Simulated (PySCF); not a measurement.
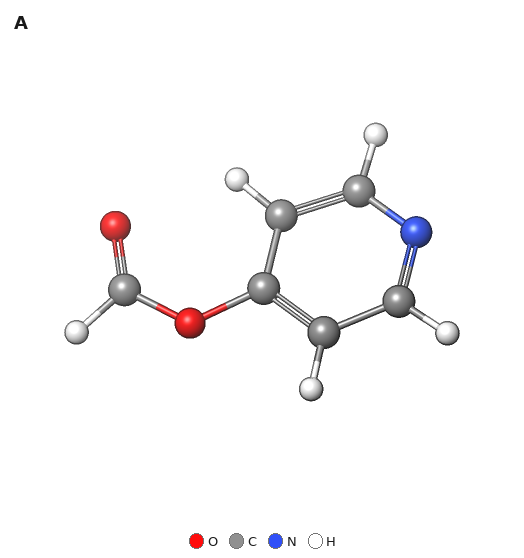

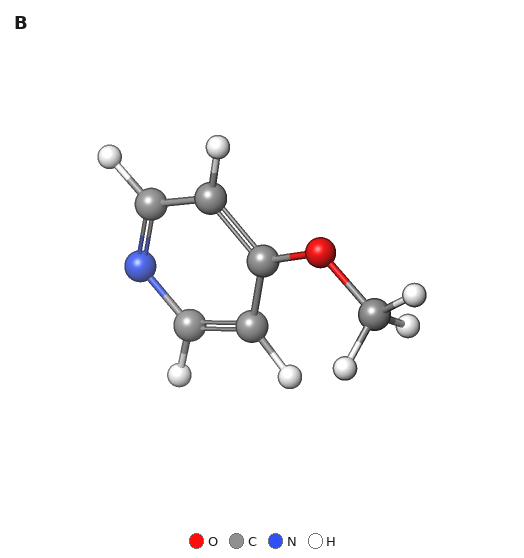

Two related species, optimised with GFN2-xTB; properties computed with PySCF 2.14.0. Both: charge 0, singlet.

Identify both.

A is C6H5NO2 (O=COc1ccncc1), B is C6H7NO (COc1ccncc1).

Compare them. With ωB97X-D/def2-SVPD: dipole moment (D), HOMO–LUMO gap (eV), HOMO energy (Kohn–Sham orbital) (eV), lowest vertical singlet excitation (eV), mean static polarisability (bohr³). With GFN2-xTB: mean N–C length (Å).

| quantity | A | B |
| --- | --- | --- |
| dipole moment (D) | 2.35 | 3.22 |
| HOMO–LUMO gap (eV) | 9.98 | 10.35 |
| HOMO energy (Kohn–Sham orbital) (eV) | −9.56 | −9.06 |
| lowest vertical singlet excitation (eV) | 5.08 | 5.32 |
| mean static polarisability (bohr³) | 80.3 | 79.1 |
| mean N–C length (Å) | 1.321 | 1.322 |

Each is one conformer, and no frequency run is at hand to confirm it as a minimum.

Timing: 3 timed runs behind this (inputs of 14 to 15 atoms) took 34 to 38 s of wall time each, on one thread (processor not recorded).
